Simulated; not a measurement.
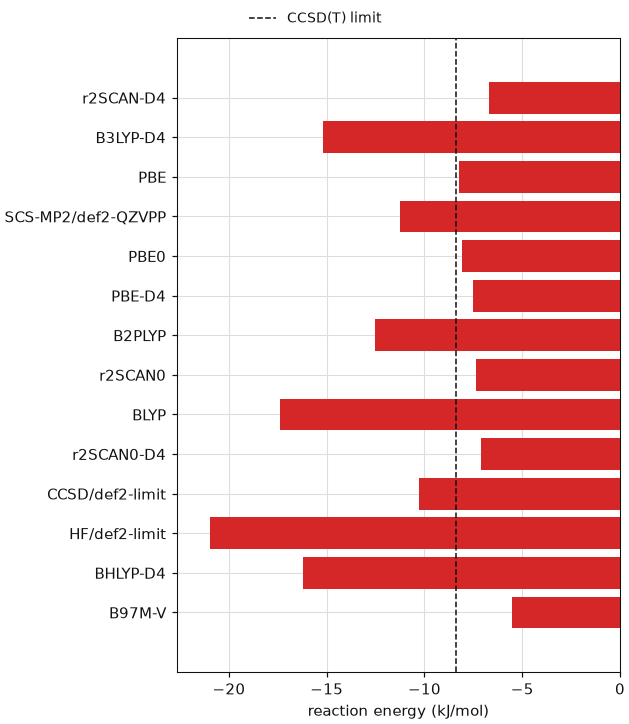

Electronic reaction energy of C₂H₆O₂Se (C[Se]C(O)O) + SiAsH₅ ([SiH3][AsH2]) → CH₅AsSe (C[Se][AsH2]) + CH₆O₂Si (OC(O)[SiH3]) (SMILES in brackets) at several levels (functionals in def2-TZVPP unless a basis is named), isolated molecules at PBE0-D4 triple-zeta geometries, minima by their frequencies, no zero-point or thermal terms. The line is frozen-core CCSD(T) at the basis limit (MP2 extrapolated from triple and quadruple zeta, plus CCSD(T) less MP2 in a smaller set). B2PLYP holds a correlation term that converges slowly with the basis, so part of the distance to the limit is basis error. No dispersion term is added to PBE, PBE0, B2PLYP, r2SCAN0 and BLYP. The distance of SCS-MP2/def2-QZVPP to the limit includes basis error.

### What do zero-point energy and temperature add?

Zero-point change 0.6 kJ/mol; at 298.15 K and 1 bar the CCSD(T) limit plus thermal terms gives an enthalpy of reaction of −7.7 and a free energy of −9.5 kJ/mol (harmonic PBE0-D4 modes, ideal gas).

### What range do the values span, the line included?

From −21.0 kJ/mol (HF/def2-limit) to −5.5 kJ/mol (B97M-V).

Known limits of this run: no scalar relativity up to krypton; outer-core shells are correlated without core-valence functions, which makes the correlated values less sure; one conformer of each flexible molecule.
